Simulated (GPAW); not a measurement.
**Energy mapping worked by hand: 1 ML Fe on W(110), 2 substrate layers**

Can a spin model with one coupling foretell the energy of a further order of 1 ML Fe on W(110), 2 substrate layers?

Main program and level: GPAW 26.7.0; PBE; plane waves with GPAW's PAW setups, scalar-relativistic.

### 1. Starting point

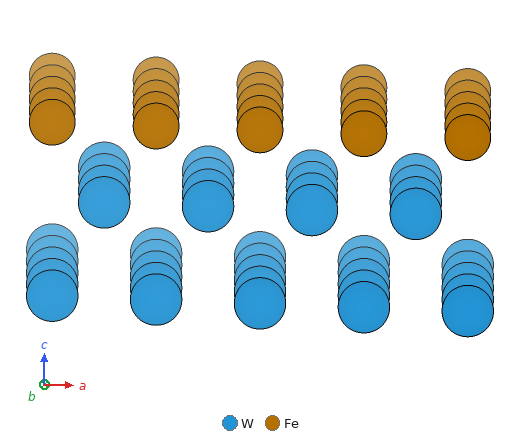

The cell as given, nearly edge on (tungsten blue, iron orange). 4×4×1 cells are drawn. Some periodic images of atoms are drawn too.

The cell holds 3 atoms: 2 W and 1 Fe. Its edges and angles: a = 2.741 Å, b = 2.741 Å, c = 18.339 Å, α = 90.0°, β = 90.0°, γ = 109.5°. pseudomorphic film on the substrate's lattice, hard-sphere layer spacings, unrelaxed, 14 A of vacuum. Vacuum lies along c.

### 2. The parallel order

All energies count from this run.

order1.py reads:

```python
import json
import numpy as np
from ase import Atoms
from ase.parallel import paropen, parprint
from gpaw import GPAW

atoms = Atoms(['W', 'W', 'Fe'],
    cell=[[1.582345, -2.237774, 0.0],
         [1.582345, 2.237774, 0.0],
         [0.0, 0.0, 18.338947]],
    scaled_positions=[[0.0, 0.0, 0.381701],
         [0.5, 0.5, 0.503724],
         [0.0, 0.0, 0.618299]],
    pbc=True,
    magmoms=[0.0, 0.0, 2.8])
atoms.calc = GPAW(mode={'name': 'pw', 'ecut': 550},
    xc='PBE',
    kpts={'size': (10, 10, 1), 'gamma': True},
    occupations={'name': 'fermi-dirac', 'width': 0.1},
    convergence={'density': 1e-05, 'energy': 1e-05},
    maxiter=200,
    symmetry={'tolerance': 1e-4},
    txt='order1.txt')
e = atoms.get_potential_energy(force_consistent=True)
res = {'free_energy': e, 'energy_sigma0': atoms.get_potential_energy(), 'fermi_energy': atoms.calc.get_fermi_level()}
res['moments'] = atoms.get_magnetic_moments().tolist()
res['total'] = atoms.get_magnetic_moment()
parprint('site moments (muB):', np.round(res['moments'], 3))
parprint(f"total moment: {res['total']:.3f} muB")
parprint(f'free energy: {e:.6f} eV')
atoms.calc.write('order1.gpw')
with paropen('results.json', 'w') as f:
    json.dump(res, f)
```

Run with:

```sh
> OMP_NUM_THREADS=1 mpirun -n 2 gpaw python order1.py > order1.log
```

What it wrote:

```text
site moments (muB): [ 0.017 -0.078  2.653]
total moment: 2.639 muB
free energy: -29.413188 eV

--- order1.txt ---
Input parameters:
  mode=PW(ecut=550),
  convergence={'density': 1e-05, 'energy': 1e-05},
  kpts=MonkhorstPack(size=(10, 10, 1), gamma=True),
  maxiter=200,
  occupations=Occupations(name='fermi-dirac', width=0.1),
  symmetry=Symmetry(tolerance=0.0001),
  xc=XC(name='PBE')

Diagonalizing LCAO Hamiltonian
[...]
|         13 |        -0.906 |     1.000 |         0.236 |     1.000 |
|         14 |        -0.384 |     1.000 |         0.982 |     0.996 |
[...]
|         24 |         4.172 |     0.000 |         4.120 |     0.000 |
|         25 |         4.641 |     0.000 |         4.634 |     0.000 |
|         26 |         5.693 |     0.000 |         5.759 |     0.000 |
|         27 |         5.738 |     0.000 |         5.774 |     0.000 |

No gap
No difference between direct/indirect transitions

[key lines of the parts left out:]
Free energy:     -29.413188
Converged in 21 steps
dipole moment: (-19.491704, -0.000000, 0.031476)  # |e|*Ang
Fermi level: 1.529
```

Elapsed: 55 s, on 2 MPI ranks of Intel Xeon 6975P-C (Granite Rapids), shared host; peak memory 0.57 GiB; 1.8 min of CPU time.

Spin moment in the augmentation sphere by atom:

| atom | spin moment in the augmentation sphere (μB) |
| --- | --- |
| W1 | 0.02 |
| W2 | -0.08 |
| Fe3 | 2.65 |

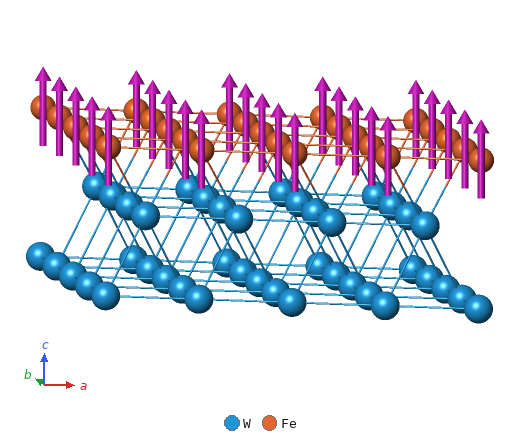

Spin moment in the augmentation sphere as arrows, the longest 2.65 μB. Up and down stand for the sign. Arrows give size and sign along the axis of quantisation, drawn up and down the page. 4×4×1 cells are drawn. Some periodic images of atoms are drawn too.

This step gave:

* magnetization: 2.639 μB
* final state: ferromagnetic

After 21 cycles the largest moment stands at 2.65 μB.

### 3. The orders used for the fit

The other orders were run with the same settings, on meshes that hold the same points. Free energies (smearing 0.1 eV, its entropy term included) are divided by the number of Fe atoms; q is in fractions of the reciprocal vectors of the first run's cell.

| order | atoms | mesh | free energy (eV) | eV per Fe | largest moment (μB) |
| --- | --- | --- | --- | --- | --- |
| F + | 3 | 10×10×1 | -29.4132 | -29.4132 | 2.65 |
| AF q=(1/2,1/2,0) +- | 6 | 5×10×1 | -58.5952 | -29.2976 | 2.54 |

### 4. Counting neighbours

With E = −Σ J e_i·e_j over ordered pairs of unit vectors, turning a neighbour from parallel to opposed costs 2J a Fe atom. So an order lies 2 Σ n J over the parallel one, n being the opposed neighbours in each shell.

| shell | distance (Å) | neighbours | opposed in AF q=(1/2,1/2,0) +- | opposed in AF q=(0,1/2,0) +- |
| --- | --- | --- | --- | --- |
| J1 | 2.74 | 4 | 4 | 2 |
| J2 | 3.16 | 2 | 0 | 2 |

Only J1 is kept.

### 5. Solving

```
2 × 4 × J1 = +115.59 meV    (AF q=(1/2,1/2,0) +-)
J1 = +14.45 meV
```

### 6. The test

The couplings now give the orders that were left out:

```
2 × 2 × (+14.45) = +57.80 meV    (AF q=(0,1/2,0) +-)
```

The runs themselves:

| order | atoms | mesh | free energy (eV) | eV per Fe | largest moment (μB) | over the parallel order (meV) | foretold (meV) |
| --- | --- | --- | --- | --- | --- | --- | --- |
| AF q=(0,1/2,0) +- | 6 | 10×5×1 | -58.7852 | -29.3926 | 2.62 | +20.61 | +57.80 |

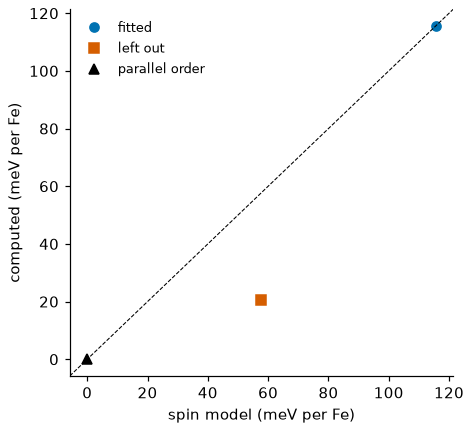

Computed energies of the orders against the model; the dashed line marks agreement.

### 7. One more shell

The miss asks for the next shell, which takes one more order into the fit and leaves none for a test.

```
2 × 4 × J1 = +115.59 meV    (AF q=(1/2,1/2,0) +-)
2 × 2 × J1 + 2 × 2 × J2 = +20.61 meV    (AF q=(0,1/2,0) +-)
J1 = +14.45 meV
J2 = -9.30 meV
```

### 8. Outcome

| Quantity | Value |
| --- | --- |
| J1 (Fe–Fe at 2.74 Å) | 14.4 meV |
| largest miss on the orders left out | 37 meV |
| J1 with 2 shells | 14.4 meV |
| J2 with 2 shells | -9.3 meV |

What this shows: The model misses the order left out by 37 meV, 32 % of the span of the orders, so it fails: these couplings alone don't describe the crystal. With the next shell added the couplings are J1 = +14.45 and J2 = -9.30 meV, untested. The first dropped shell that the test feels is J2 at 3.16 Å. The site moments spread by 4.4 % over the orders. In a metal couplings reach far, and the mesh was not tested. The couplings are effective ones: further shells with opposed neighbours are folded into them or show in the miss. No mean-field temperature is given: it needs a model that holds, an unfrustrated order and couplings in all three dimensions.

[Logs and program files are shortened in this print: banners, set-up blocks, solver, clock and traceback lines can be left out without a mark of their own.]

[Logs are printed without paths, hosts, clocks, repeated set-up lines and the standing remarks that a program may print on its own settings, such as how far it seeks lower states.]

[Hosts, paths, dates, database ids (printed as entryN), source tags and the programs' standing remarks are cut or masked in the printed files.]

[Where a cell is said to come from a database of computed structures, the database is the Materials Project.]
